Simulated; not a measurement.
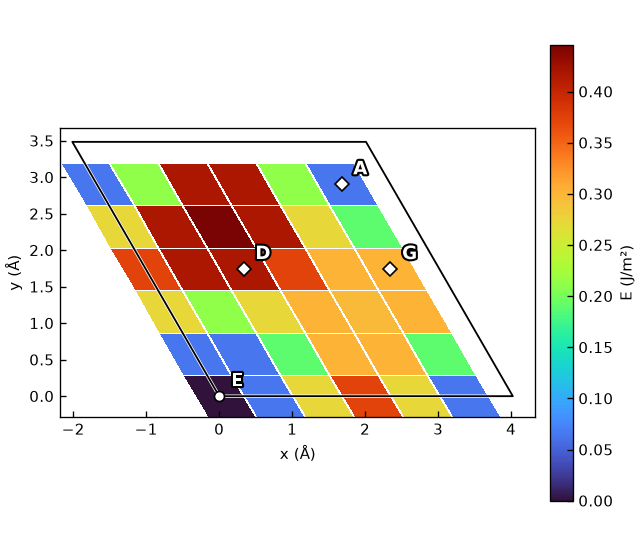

A bilayer of two GaAs sheets of the honeycomb type (4 atoms in the cell). The upper layer of a bilayer is slid over the lower one; relaxed at each slide: the heights of all atoms; the origin of the map has As4 above Ga1. Places are given modulo a cell vector. The map is drawn in real space over the plane of the slide. The grid has 6 × 6 points; 10 points were computed and 26 follow by symmetry. Energies are in J/m², from the lowest grid point. The relaxed layer distance jumps between some neighbouring points. These are results of an electronic-structure code, DFT PBE+D3(BJ), scalar-relativistic, plane waves, PAW, not measurements. Settings: cutoff 420 eV, k-mesh 9×9×1, gaussian smearing 0.05 eV, no spin polarisation.

In the figure: one coloured cell a grid point, the outline of one cell of the plane, lettered points.

Is G the lowest point of the computed grid?

Answer. No. G lies 0.301 J/m² above the lowest grid point, which is at (0/6, 0/6) of the cell vectors.

Rank the lettered points by energy, lowest first.

Answer. E (0.000 J/m²), A (0.063 J/m²), G (0.301 J/m²), D (0.418 J/m²).

PAW datasets: the set soft_1.

Timing: a run of the calculation behind this (4 atoms in its input) took 19 min of wall time on one thread of Arm Neoverse V2. The command was `dft run input.yaml --threads 1 --pin off --max-ram 3072MiB --backend cpu --events-out ev --progress --plain --runs-dir out`. The host was shared, so the time is rough. The program was a development build.
